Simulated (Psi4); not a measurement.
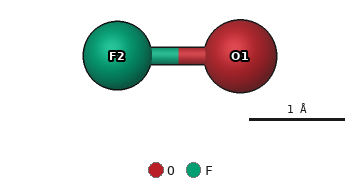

**Figure 1.** The input geometry (ball-and-stick view, seen on its broad side; atoms are numbered from 1 in the order of the input).

## Run report: OF, property calculation

- system: OF (Oxygen monofluoride), multiplicity 2, SMILES [O]F
- method: CASSCF/def2-SVP, ROHF (Psi4 1.11)

The geometry comes from this level: GFN2-xTB.

## Input (calc.py)
```python
import psi4

psi4.set_memory(1600000000)
psi4.set_num_threads(1)
psi4.core.set_output_file('run.log', False)

geom = psi4.geometry("""
0 2
O      0.000000     0.000000     0.000000
F      0.000000     0.000000     1.298450
units angstrom
symmetry c1
""")

options = {'reference': 'rohf', 'puream': True, 'scf_type': 'df', 'restricted_docc': [5], 'active': [7], 'mcscf_type': 'df', 'mcscf_maxiter': 80, 'mcscf_r_convergence': 0.0001, 'mcscf_e_convergence': 1e-06, 'nat_orbs': True, 'maxiter': 150}
psi4.set_options(options)

e, wfn = psi4.energy('casscf/def2-SVP', molecule=geom, return_wfn=True)
psi4.oeprop(wfn, 'DIPOLE', 'QUADRUPOLE', 'MULLIKEN_CHARGES', 'LOWDIN_CHARGES', title='CASSCF')
print('E =', round(e, 9))
```

Run on 1 thread of AMD EPYC (Zen 3), 64 GiB of memory available, shared host.

Launched with:
```bash
python calc.py
```

## What the program printed
```
=> Loading Basis Set <=

    Name: DEF2-SVP
    Role: ORBITAL
    Keyword: BASIS

         ---------------------------------------------------------
                                   SCF
                             ROHF Reference
                        1 Threads,   1525 MiB Core
         ---------------------------------------------------------

  ==> Geometry <==

    Molecular point group: c1
    Full point group: C_inf_v

    Geometry (in Angstrom), charge = 0, multiplicity = 2:

       Center              X                  Y                   Z               Mass
    ------------   -----------------  -----------------  -----------------  -----------------
         O            0.000000000000     0.000000000000    -0.704948205829    15.994914619570
         F            0.000000000000     0.000000000000     0.593501794171    18.998403162730

  Running in c1 symmetry.

  Rotational constants: A = ************  B =      1.15142  C =      1.15142 [cm^-1]
  Rotational constants: A = ************  B =  34518.57294  C =  34518.57294 [MHz]
  Nuclear repulsion =   29.343262480834841

  Charge       = 0
  Multiplicity = 2
  Electrons    = 17
  Nalpha       = 9
  Nbeta        = 8

  ==> Algorithm <==

  SCF Algorithm Type is DF.
  DIIS enabled.
  MOM disabled.
  Fractional occupation disabled.
  Guess Type is SAD.
  Energy threshold   = 1.00e-08
  Density threshold  = 1.00e-08
  Integral threshold = 1.00e-12

  ==> Primary Basis <==

  Basis Set: DEF2-SVP
    Blend: DEF2-SVP
    Number of shells: 12
    Number of basis functions: 28
    Number of Cartesian functions: 30
    Spherical Harmonics?: true
    Max angular momentum: 2

   => Loading Basis Set <=

    Name: (DEF2-SVP AUX)
    Role: JKFIT
    Keyword: DF_BASIS_SCF

  ==> Integral Setup <==

  DFHelper Memory: AOs need 0.001 GiB; user supplied 1.118 GiB.
  SCF_SUBTYPE=INCORE selected. In-core MEM_DF algorithm will be used.
  Using in-core AOs.

  ==> MemDFJK: Density-Fitted J/K Matrices <==

    J tasked:                   Yes
    K tasked:                   Yes
    wK tasked:                   No
    Memory [MiB]:              1144
    Algorithm:                 Core
    Schwarz Cutoff:           1E-12
    Mask sparsity (%):       0.0000
    Fitting Condition:        1E-10

   => Auxiliary Basis Set <=

  Basis Set: (DEF2-SVP AUX)
    Blend: DEF2-UNIVERSAL-JKFIT
    Number of shells: 50
    Number of basis functions: 154
    Number of Cartesian functions: 186
    Spherical Harmonics?: true
    Max angular momentum: 4

  Minimum eigenvalue in the overlap matrix is 3.0288009469E-02.
  Reciprocal condition number of the overlap matrix is 1.0652359588E-02.
    Using symmetric orthogonalization.

  ==> Pre-Iterations <==

  SCF Guess: Superposition of Atomic Densities via on-the-fly atomic UHF (no occupation information).

   -------------------------
    Irrep   Nso     Nmo
   -------------------------
     A         28      28
   -------------------------
    Total      28      28
   -------------------------

  ==> Iterations <==

                           Total Energy        Delta E     RMS |[F,P]|

   @DF-ROHF iter SAD:  -173.31107308978935   -1.73311e+02   0.00000e+00
   @DF-ROHF iter   1:  -173.92299105275947   -6.11918e-01   7.81089e-03 DIIS
   @DF-ROHF iter   2:  -173.96160063663561   -3.86096e-02   3.95395e-03 DIIS
   @DF-ROHF iter   3:  -173.96926271461723   -7.66208e-03   1.29552e-03 DIIS
   @DF-ROHF iter   4:  -173.97120745851433   -1.94474e-03   7.50332e-04 DIIS
   @DF-ROHF iter   5:  -173.97174696114490   -5.39503e-04   1.93587e-04 DIIS
   @DF-ROHF iter   6:  -173.97178454834366   -3.75872e-05   6.76583e-05 DIIS
   @DF-ROHF iter   7:  -173.97179383388087   -9.28554e-06   1.32532e-05 DIIS
   @DF-ROHF iter   8:  -173.97179415808213   -3.24201e-07   3.39437e-06 DIIS
   @DF-ROHF iter   9:  -173.97179416982351   -1.17414e-08   4.67299e-07 DIIS
   @DF-ROHF iter  10:  -173.97179417015130   -3.27788e-10   5.82920e-08 DIIS
   @DF-ROHF iter  11:  -173.97179417015505   -3.75167e-12   4.82206e-09 DIIS
  Energy and wave function converged.

  ==> Post-Iterations <==

    Orbital Energies [Eh]
    ---------------------

    Doubly Occupied:

       1A    -26.381371     2A    -20.728263     3A     -1.722985
       4A     -1.225296     5A     -0.794379     6A     -0.754250
       7A     -0.747152     8A     -0.551713

    Singly Occupied:

       9A     -0.277829

    Virtual:

      10A      0.288857    11A      1.013750    12A      1.124260
      13A      1.126956    14A      1.133462    15A      1.425679
      16A      1.449525    17A      1.450960    18A      1.857242
      19A      2.653417    20A      2.663191    21A      2.855862
      22A      2.856092    23A      3.020442    24A      3.404079
      25A      3.404085    26A      3.796111    27A      3.805226
      28A      4.526281

    Final Occupation by Irrep:
              A
    DOCC [     8 ]
    SOCC [     1 ]
    NA   [     9 ]
    NB   [     8 ]

  @DF-ROHF Final Energy:  -173.97179417015505

   => Energetics <=

    Nuclear Repulsion Energy =             29.3432624808348415
    One-Electron Energy =                -300.1429008980512094
    Two-Electron Energy =                  96.8278442470612930
    Total Energy =                       -173.9717941701550785

Computation Completed

Properties will be evaluated at   0.000000,   0.000000,   0.000000 [a0]

Properties computed using the SCF density matrix

 Multipole Moments:

 ------------------------------------------------------------------------------------
     Multipole            Electronic (a.u.)      Nuclear  (a.u.)        Total (a.u.)
 ------------------------------------------------------------------------------------

 L = 1.  Multiply by 2.5417464519 to convert [e a0] to [Debye]
 Dipole X            :          0.0000000            0.0000000            0.0000000
 Dipole Y            :          0.0000000            0.0000000            0.0000000
 Dipole Z            :          0.4348571           -0.5632697           -0.1284126
 Magnitude           :                                                    0.1284126

 ------------------------------------------------------------------------------------

	total time  =          1 seconds =       0.02 minutes
  Constructing Basis Sets for MCSCF...

   => Loading Basis Set <=

    Name: (DEF2-SVP AUX)
    Role: JKFIT
    Keyword: DF_BASIS_SCF

         ---------------------------------------------------------
                Multi-Configurational Self-Consistent Field
                            (a 'D E T C I' module)

         ---------------------------------------------------------

Warning: iopen=0,opentype!=closed. Making iopen=1

   ==> Parameters <==

    EX LEVEL       =        7      H0 BLOCKSIZE  =     1000
    VAL EX LEVEL   =        0      H0 GUESS SIZE =     1000
    H0COUPLINGSIZE =        0      H0 COUPLING   =       NO
    MAXITER        =       12      NUM PRINT     =       20
    NUM ROOTS      =        1      ICORE         =        1
    PRINT LVL      =        1      FCI           =      YES
    R CONV         = 1.00e-07      MIXED         =      YES
    E CONV         = 1.00e-06      MIXED4        =      YES
    R4S            =       NO      REPL OTF      =       NO
    DIAG METHOD    =      SEM      FOLLOW ROOT   =        0
    PRECONDITIONER = DAVIDSON      UPDATE        = DAVIDSON
    S              =   0.5000      Ms0           =       NO
    GUESS VECTOR   =  H0BLOCK      OPENTYPE      = HIGHSPIN
    COLLAPSE SIZE  =        1      HD AVG        = EVANGELISTI
    MAX NUM VECS   =       13      REF SYM       =     AUTO
    IOPEN        =      YES

    EX ALLOW       =  1  1  1  1  1  1  1
    STATE AVERAGE  =  0(1.00)

   ==> CI Orbital and Space information <==

   ------------------------------------
               Space    Total     A
   ------------------------------------
                 Nso       28    28
                 Nmo       28    28
               Ndocc        8     8
               Nsocc        1     1
   ------------------------------------
               MCSCF Spaces
   ------------------------------------
         Frozen DOCC        0     0
     Restricted DOCC        5     5
              Active        7     7
     Restricted UOCC       16    16
         Frozen UOCC        0     0
   ------------------------------------

   ==> Setting up CI strings <==

    There are 35 alpha and 35 beta strings
    The CI space requires 1225 (1.22E+03) determinants and 1 blocks

   ==> Setting up DF-MCSCF integrals <==

  DFHelper Memory: AOs need 0.001 GiB; user supplied 1.192 GiB.
  SCF_SUBTYPE=INCORE selected. In-core MEM_DF algorithm will be used.
  Using in-core AOs.

  ==> MemDFJK: Density-Fitted J/K Matrices <==

    J tasked:                   Yes
    K tasked:                   Yes
    wK tasked:                   No
    Memory [MiB]:              1220
    Algorithm:                 Core
    Schwarz Cutoff:           1E-12
    Mask sparsity (%):       0.0000
    Fitting Condition:        1E-10

   => Auxiliary Basis Set <=

  Basis Set: (DEF2-SVP AUX)
    Blend: DEF2-UNIVERSAL-JKFIT
    Number of shells: 50
    Number of basis functions: 154
    Number of Cartesian functions: 186
    Spherical Harmonics?: true
    Max angular momentum: 4

  DFHelper Memory: AOs need 0.001 GiB; user supplied 1.192 GiB.
  SCF_SUBTYPE=INCORE selected. In-core MEM_DF algorithm will be used.
  Using in-core AOs.

   ==> Starting DF-MCSCF iterations <==

           Iter         Total Energy       Delta E   Orb RMS    CI RMS  NCI NORB
   @DF-MCSCF  1:   -174.014625517418   -4.2831e-02  1.03e-02  9.03e-07    6    1  Initial CI
   @DF-MCSCF  2:   -174.025695177645   -1.1070e-02  4.08e-03  4.28e-06    8    1  TS
   @DF-MCSCF  3:   -174.028830373386   -3.1352e-03  3.60e-03  2.36e-06    9    1  TS
   @DF-MCSCF  4:   -174.030996855023   -2.1665e-03  2.03e-03  2.61e-06    9    1  TS, DIIS
   @DF-MCSCF  5:   -174.032664953059   -1.6681e-03  1.84e-03  1.48e-06   10    1  TS, DIIS
   @DF-MCSCF  6:   -174.033555054980   -8.9010e-04  8.16e-04  1.24e-06    9    1  TS, DIIS
   @DF-MCSCF  7:   -174.034171750940   -6.1670e-04  4.02e-04  4.60e-07   10    1  TS, DIIS
   @DF-MCSCF  8:   -174.034294779122   -1.2303e-04  3.58e-04  2.37e-07   11    1  TS, DIIS
   @DF-MCSCF  9:   -174.034312944855   -1.8166e-05  2.11e-04  2.25e-07   10    1  TS, DIIS
   @DF-MCSCF 10:   -174.034339154903   -2.6210e-05  1.97e-04  8.84e-08   11    1  TS, DIIS
   @DF-MCSCF 11:   -174.034373934711   -3.4780e-05  1.76e-04  7.56e-08   11    1  TS, DIIS
   @DF-MCSCF 12:   -174.034349786355    2.4148e-05  1.89e-04  8.39e-08   11    1  TS, DIIS
   @DF-MCSCF 13:   -174.034423503510   -7.3717e-05  1.58e-04  9.71e-08   12    1  TS, DIIS
   @DF-MCSCF 14:   -174.034504976944   -8.1473e-05  1.53e-04  1.34e-07   11    1  TS, DIIS
   @DF-MCSCF 15:   -174.034627554194   -1.2258e-04  1.61e-04  9.31e-08   12    1  TS, DIIS
   @DF-MCSCF 16:   -174.034742951229   -1.1540e-04  1.61e-04  1.05e-07   11    1  TS, DIIS
   @DF-MCSCF 17:   -174.034752002653   -9.0514e-06  1.65e-04  8.13e-08    9    1  TS, DIIS
   @DF-MCSCF 18:   -174.034704174999    4.7828e-05  1.42e-04  5.28e-08   12    1  TS, DIIS
   @DF-MCSCF 19:   -174.034551795731    1.5238e-04  1.54e-04  0.00e+00   12    1  TS, DIIS
   @DF-MCSCF 20:   -174.034542956086    8.8396e-06  1.71e-04  0.00e+00   12    1  TS, DIIS
   @DF-MCSCF 21:   -174.034536659363    6.2967e-06  1.71e-04  1.24e-07   11    1  TS, DIIS
   @DF-MCSCF 22:   -174.034548494456   -1.1835e-05  1.79e-04  8.19e-08   12    1  TS, DIIS
   @DF-MCSCF 23:   -174.034531506016    1.6988e-05  1.58e-04  8.98e-08   12    1  TS, DIIS
   @DF-MCSCF 24:   -174.034538627370   -7.1214e-06  1.23e-04  0.00e+00   12    1  TS, DIIS
   @DF-MCSCF 25:   -174.034559489706   -2.0862e-05  7.99e-05  0.00e+00   12    1  TS, DIIS
   @DF-MCSCF 26:   -174.034575846491   -1.6357e-05  8.77e-05  0.00e+00   12    1  TS, DIIS
   @DF-MCSCF 27:   -174.034575563483    2.8301e-07  8.34e-05  5.45e-08   12    1  TS, DIIS

          @DF-MCSCF has converged!

   @DF-MCSCF Final Energy: -174.034575563482690

   Computing CI Natural Orbitals

   ==> Starting CI iterations <==

    H0 Block Eigenvalue = -174.03457381

    Simultaneous Expansion Method (Block Davidson Method)
    Using 1 initial trial vectors

     Iter   Root       Total Energy       Delta E      C RMS

   @CI  0:     0   -174.034573812679   -1.7185E+01   3.9038E-03
   @CI  1:     0   -174.034575546401   -1.7337E-06   3.6639E-04
   @CI  2:     0   -174.034575562889   -1.6488E-08   5.3374E-05 c

   ==> Energetics <==

    SCF energy =         -173.971794170155079
    Total MCSCF energy = -174.034575563482690

   ==> MCSCF root 0 information <==

    MCSCF Root 0 energy =  -174.034575562889017

   Active Space Natural occupation numbers:

         A   1.995734         A   1.984624         A   1.941322
         A   1.014306         A   0.061784         A   0.001916
         A   0.000314

   The 20 most important determinants:

    *   1    0.980172  (    0,    0)  6AX 7AX 8AX 9AA
    *   2    0.144551  (    2,    4)  6AX 7AX 9AA 10AX
    *   3    0.087386  (    2,    2)  6AX 7AA 8AB 9AX 10AA
    *   4    0.072857  (    0,    7)  6AX 7AA 8AA 9AX 10AB
    *   5    0.032198  (    2,    7)  6AX 7AA 9AX 10AX
    *   6    0.031195  (    4,    6)  7AX 8AX 9AA 10AX
    *   7   -0.029555  (    1,    1)  6AX 7AX 8AA 9AB 10AA
    *   8    0.026564  (    8,   12)  7AX 8AX 9AA 11AX
    *   9    0.019853  (    3,    5)  6AX 8AX 9AA 10AX
    *  10   -0.018425  (    2,    0)  6AX 7AX 8AB 9AA 10AA
    *  11    0.014530  (    3,    1)  6AX 7AB 8AA 9AX 10AA
    *  12   -0.012605  (    4,   12)  7AX 8AX 9AA 10AA 11AB
    *  13   -0.012567  (    8,    6)  7AX 8AX 9AA 10AB 11AA
    *  14   -0.011130  (    0,    4)  6AX 7AX 8AA 9AA 10AB
    *  15    0.009279  (    4,    9)  7AA 8AX 9AX 10AX
    *  16    0.006843  (   16,   20)  6AX 7AX 9AA 12AX
    *  17    0.006589  (   17,   21)  6AX 8AX 9AA 12AX
    *  18    0.005802  (    0,    2)  6AX 7AA 8AX 9AX
    *  19    0.005095  (    3,   21)  6AX 8AX 9AA 10AA 12AB
    *  20    0.004973  (   17,    5)  6AX 8AX 9AA 10AB 12AA

Properties will be evaluated at   0.000000,   0.000000,   0.000000 [a0]

Properties computed using the CASSCF density matrix

 Multipole Moments:

 ------------------------------------------------------------------------------------
     Multipole            Electronic (a.u.)      Nuclear  (a.u.)        Total (a.u.)
 ------------------------------------------------------------------------------------

 L = 1.  Multiply by 2.5417464519 to convert [e a0] to [Debye]
 Dipole X            :          0.0000884            0.0000000            0.0000884
 Dipole Y            :          0.0000169            0.0000000            0.0000169
 Dipole Z            :          0.6012410           -0.5632697            0.0379713
 Magnitude           :                                                    0.0379714

 ------------------------------------------------------------------------------------

Properties will be evaluated at   0.000000,   0.000000,   0.000000 [a0]

Properties computed using the CASSCF density matrix

 Multipole Moments:

 ------------------------------------------------------------------------------------
     Multipole            Electronic (a.u.)      Nuclear  (a.u.)        Total (a.u.)
 ------------------------------------------------------------------------------------

 L = 1.  Multiply by 2.5417464519 to convert [e a0] to [Debye]
 Dipole X            :          0.0000884            0.0000000            0.0000884
 Dipole Y            :          0.0000169            0.0000000            0.0000169
 Dipole Z            :          0.6012410           -0.5632697            0.0379713
 Magnitude           :                                                    0.0379714

 L = 2.  Multiply by 1.3450342976 to convert [e a0^2] to [Debye ang]
 Quadrupole XX       :         -7.4699254            0.0000000           -7.4699254
 Quadrupole XY       :         -0.1270591            0.0000000           -0.1270591
 Quadrupole XZ       :         -0.0000736            0.0000000           -0.0000736
 Quadrupole YY       :         -6.8161317            0.0000000           -6.8161317
 Quadrupole YZ       :         -0.0000142            0.0000000           -0.0000142
 Quadrupole ZZ       :        -32.7905710           25.5181693           -7.2724016
 Traceless XX        :          8.2222840           -8.5060564           -0.2837725
 Traceless YY        :          8.8760776           -8.5060564            0.3700212
 Traceless ZZ        :        -17.0983616           17.0121129           -0.0862487

 ------------------------------------------------------------------------------------
  Mulliken Charges: (a.u.)
   Center  Symbol    Alpha    Beta     Spin     Total
       1     O     4.41237  3.51040  0.90197  0.07724
       2     F     4.58763  4.48960  0.09803 -0.07724

   Total alpha =  9.00000, Total beta =  8.00000, Total charge = -0.00000

  Lowdin Charges: (a.u.)
   Center  Symbol    Alpha    Beta     Spin     Total
       1     O     4.43684  3.55189  0.88494  0.01127
       2     F     4.56316  4.44811  0.11506 -0.01127

  Total alpha =  9.00000, Total beta =  8.00000, Total charge = -0.00000
```

## Standard output
```
E = -174.034575563
```

## Key numbers

- outcome: converged
- total energy: −174.034576 hartree
- SCF energy: −173.971794 hartree
- CASSCF energy: −174.034576 hartree
- correlation energy: −0.062781 hartree
- basis functions: 28
- wall time: 20 s
- peak memory: 0.17 GiB

## Remarks

The record of the run, not the program, notes: active space taken by orbital order; may be a local solution.
